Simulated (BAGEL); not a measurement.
**Si2H5OF (SMILES O[SiH](F)[SiH3]), step by step**

Wanted: a single-point energy (HF/6-31G*), then a single-point energy (NEVPT2(2,2)/6-31G*) of Si2H5OF. 

Program for the calculation: BAGEL 1.2.2.

1 further run of the same task is left out (set aside as unsound or not needed).

### Step 1. Starting point

The species is Si2H5OF (9 atoms), meant as a singlet with charge 0. As SMILES, `O[SiH](F)[SiH3]`. One bond was lengthened or shortened from a relaxed shape.

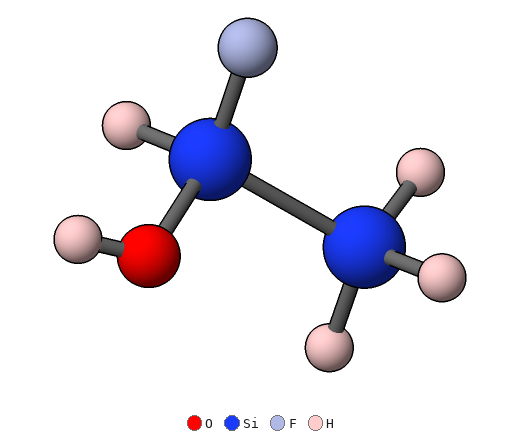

Viewed from a chosen angle; oxygen red, silicon blue, fluorine light blue, hydrogen pink.

### Step 2. The energy at HF/6-31G(d) (density fitting with svp-jkfit, spherical functions) (run 1)

File input.json:

```json
{ "bagel": [

{
  "title": "molecule",
  "basis": "6-31gs.json",
  "df_basis": "svp-jkfit",
  "angstrom": true,
  "geometry": [
    { "atom": "O", "xyz": [      -0.326643,      -0.678337,       1.994683 ] },
    { "atom": "Si", "xyz": [      -0.831500,      -0.160600,       0.257700 ] },
    { "atom": "F", "xyz": [      -1.775600,       1.133800,       0.319400 ] },
    { "atom": "Si", "xyz": [       1.135000,       0.371100,      -0.891700 ] },
    { "atom": "H", "xyz": [      -0.984643,      -1.073137,       2.569583 ] },
    { "atom": "H", "xyz": [      -1.664600,      -1.215400,      -0.380600 ] },
    { "atom": "H", "xyz": [       0.798700,       0.860600,      -2.255200 ] },
    { "atom": "H", "xyz": [       1.981700,      -0.845200,      -1.013900 ] },
    { "atom": "H", "xyz": [       1.887800,       1.425600,      -0.163800 ] }
  ]
},

{ "title": "hf" },

{ "title": "print", "file": "orbitals.molden", "orbitals": true }

]}
```

The basis set 6-31G* is read from a file made from the Basis Set Exchange's data (not shown).

The run is started by

```
$ BAGEL_NUM_THREADS=1 BAGEL input.json > input.out
```

The log of the run:

```text
* using 1 threads per process

  ===============================================================
  ===============================================================

  *** Geometry ***

  { "atom" : "O", "xyz" : [     -0.617266,     -1.281871,      3.769405 ] },
  { "atom" : "Si", "xyz" : [     -1.571307,     -0.303490,      0.486982 ] },
  { "atom" : "F", "xyz" : [     -3.355398,      2.142571,      0.603579 ] },
  { "atom" : "Si", "xyz" : [      2.144839,      0.701277,     -1.685069 ] },
  { "atom" : "H", "xyz" : [     -1.860706,     -2.027935,      4.855808 ] },
  { "atom" : "H", "xyz" : [     -3.145638,     -2.296773,     -0.719230 ] },
  { "atom" : "H", "xyz" : [      1.509324,      1.626298,     -4.261710 ] },
  { "atom" : "H", "xyz" : [      3.744870,     -1.597197,     -1.915993 ] },
  { "atom" : "H", "xyz" : [      3.567425,      2.693994,     -0.309537 ] },

  Number of auxiliary basis functions:      500

  Since a DF basis is specified, we compute 2- and 3-index integrals:
    o Being stored without compression. Storage requirement is 0.022 GB

  Number of basis functions:       74
  Number of electrons      :       50

    * METHOD: MOLECULE                             0.27

  *** RHF ***

  === Nuclear Repulsion ===
   220.3550735761

      * DIIS with orbital gradients will be used.

  === RHF iteration (6-31gs.json) ===
      0       -754.82082079          0.02538330           0.07
      1       -754.98728936          0.01739800           0.07
      2       -755.10901275          0.00162882           0.07
      3       -755.11078219          0.00052306           0.07
      4       -755.11091995          0.00013183           0.07
      5       -755.11093351          0.00003035           0.07
      6       -755.11093478          0.00000822           0.07
      7       -755.11093488          0.00000187           0.07
      8       -755.11093488          0.00000047           0.07
      9       -755.11093488          0.00000017           0.07
     10       -755.11093488          0.00000007           0.07
     11       -755.11093488          0.00000002           0.07
     12       -755.11093488          0.00000001           0.07
    * SCF iteration converged.

    * Permanent dipole moment:
           (    0.204180,     0.485525,     0.362511) a.u.

    * METHOD: HF                                   1.10

    * METHOD: PRINT                                0.01

  ===============================================================
```

Wall time 1.5 s (1 thread of Arm Neoverse V1, shared host); peak memory 0.15 GiB.

### Step 3. The energy at NEVPT2(2,2)/6-31G(d) (density fitting with svp-jkfit, spherical functions) (run 2)

File calc.json:

```json
{ "bagel" : [

{
  "title" : "molecule",
  "basis" : "6-31gs.json",
  "df_basis" : "svp-jkfit",
  "angstrom" : "true",
  "geometry" : [
    { "atom" : "O", "xyz" : [   -0.326643,   -0.678337,    1.994683 ] },
    { "atom" : "Si", "xyz" : [   -0.831500,   -0.160600,    0.257700 ] },
    { "atom" : "F", "xyz" : [   -1.775600,    1.133800,    0.319400 ] },
    { "atom" : "Si", "xyz" : [    1.135000,    0.371100,   -0.891700 ] },
    { "atom" : "H", "xyz" : [   -0.984643,   -1.073137,    2.569583 ] },
    { "atom" : "H", "xyz" : [   -1.664600,   -1.215400,   -0.380600 ] },
    { "atom" : "H", "xyz" : [    0.798700,    0.860600,   -2.255200 ] },
    { "atom" : "H", "xyz" : [    1.981700,   -0.845200,   -1.013900 ] },
    { "atom" : "H", "xyz" : [    1.887800,    1.425600,   -0.163800 ] }
  ]
},
{
  "title" : "hf"
},
{
  "title" : "nevpt2",
  "nstate" : 1,
  "nact" : 2,
  "nclosed" : 24,
  "active" : [14, 26],
  "maxiter" : 200,
  "natocc" : "true",
  "ncore" : 12
},
{
  "title" : "print",
  "file" : "orbitals.molden",
  "orbitals" : "true"
}

]}
```

The basis set 6-31G* is read from a file made from the Basis Set Exchange's data (not shown).

The run is started by

```
$ BAGEL_NUM_THREADS=1 BAGEL calc.json > calc.out
```

The log of the run:

```text
* using 1 threads per process

  ===============================================================
  ===============================================================

  *** Geometry ***

  { "atom" : "O", "xyz" : [     -0.617266,     -1.281871,      3.769405 ] },
  { "atom" : "Si", "xyz" : [     -1.571307,     -0.303490,      0.486982 ] },
  { "atom" : "F", "xyz" : [     -3.355398,      2.142571,      0.603579 ] },
  { "atom" : "Si", "xyz" : [      2.144839,      0.701277,     -1.685069 ] },
  { "atom" : "H", "xyz" : [     -1.860706,     -2.027935,      4.855808 ] },
  { "atom" : "H", "xyz" : [     -3.145638,     -2.296773,     -0.719230 ] },
  { "atom" : "H", "xyz" : [      1.509324,      1.626298,     -4.261710 ] },
  { "atom" : "H", "xyz" : [      3.744870,     -1.597197,     -1.915993 ] },
  { "atom" : "H", "xyz" : [      3.567425,      2.693994,     -0.309537 ] },

  Number of auxiliary basis functions:      500

  Since a DF basis is specified, we compute 2- and 3-index integrals:
    o Being stored without compression. Storage requirement is 0.022 GB

  Number of basis functions:       74
  Number of electrons      :       50

    * METHOD: MOLECULE                             0.26

  *** RHF ***

  === Nuclear Repulsion ===
   220.3550735761

      * DIIS with orbital gradients will be used.

  === RHF iteration (6-31gs.json) ===
      0       -754.82082079          0.02538330           0.07
      1       -754.98728936          0.01739800           0.06
      2       -755.10901275          0.00162882           0.07
      3       -755.11078219          0.00052306           0.07
      4       -755.11091995          0.00013183           0.07
      5       -755.11093351          0.00003035           0.07
      6       -755.11093478          0.00000822           0.07
      7       -755.11093488          0.00000187           0.07
      8       -755.11093488          0.00000047           0.07
      9       -755.11093488          0.00000017           0.07
     10       -755.11093488          0.00000007           0.07
     11       -755.11093488          0.00000002           0.07
     12       -755.11093488          0.00000001           0.07
    * SCF iteration converged.

    * Permanent dipole moment:
           (    0.204180,     0.485525,     0.362511) a.u.

    * METHOD: HF                                   1.03

    * freezing 12 orbitals
  ---------------------------
      CASSCF calculation
  ---------------------------

    ==== Active orbitals : =====
         Orbital 14
         Orbital 26
    ============================

    * nstate   :      1
    * nclosed  :     24
    * nact     :      2
    * nvirt    :     48
  === CASSCF iteration (6-31gs.json) ===

    * Using the second-order algorithm

      0  0      -755.11096770     1.38e-05      0.02

      1  0      -755.11214183     2.58e-04      0.25

      2  0      -755.12350732     6.08e-04      0.33

      3  0      -755.12473673     2.89e-04      0.38

      4  0      -755.12633871     2.43e-04      0.54

      5  0      -755.12657584     1.16e-04      0.49

      6  0      -755.12658594     5.34e-05      0.49

      7  0      -755.12658654     2.59e-05      0.53

      8  0      -755.12658665     1.21e-05      0.54

      9  0      -755.12658668     5.61e-06      0.55

     10  0      -755.12658668     2.58e-06      0.54

     11  0      -755.12658668     1.19e-06      0.55

     12  0      -755.12658668     5.46e-07      0.53

     13  0      -755.12658668     2.51e-07      0.52

     14  0      -755.12658668     1.15e-07      0.48

     15  0      -755.12658668     5.29e-08      0.42

     16  0      -755.12658668     2.43e-08      0.39

     17  0      -755.12658668     1.12e-08      0.38

     18  0      -755.12658668     5.11e-09      0.33

    * Second-order optimization converged. *

     guess   0:   closed 1.                   open ..

  === FCI iteration ===

      0  0      -755.11080029     8.88e-02      0.00
      1  0      -755.12658518     6.62e-04      0.00
      2  0 *    -755.12658668     3.12e-16      0.00

     * ci vector, state   0, <S^2> = 0.0000
       2.     0.9960728139
       .2    -0.0885378412

  === DF-NEVPT2 calculation ===

    * 3-index integral transformation done
    * assembly done

      NEVPT2 correlation energy:   -0.4942921728      0.12

          (+0)     -0.4084993054
          (+0)'    -0.0454693365
          (+1)     -0.0068341608
          (+1)'    -0.0000000000
          (+2)     -0.0006881731
          (-1)     -0.0283444346
          (-1)'     0.0000000000
          (-2)     -0.0044567624

      NEVPT2 total energy:       -755.6208788571

    * METHOD: NEVPT2                               8.68

    * METHOD: PRINT                                0.01

  ===============================================================
```

It took 10 s on 1 thread of Arm Neoverse V1, shared host; peak memory 0.15 GiB.

### Step 4. Results

| quantity | value |
| --- | --- |
| run 1, HF/6-31G*: total energy | -755.11093 Eh |
| run 1, HF/6-31G*: dipole moment | 1.63 D |
| run 1, HF/6-31G*: HOMO energy | -11.58 eV |
| run 1, HF/6-31G*: LUMO energy | 3.23 eV |
| run 1, HF/6-31G*: HOMO–LUMO gap | 14.81 eV |
| run 2, NEVPT2(2,2)/6-31G*: total energy | -755.62088 Eh |
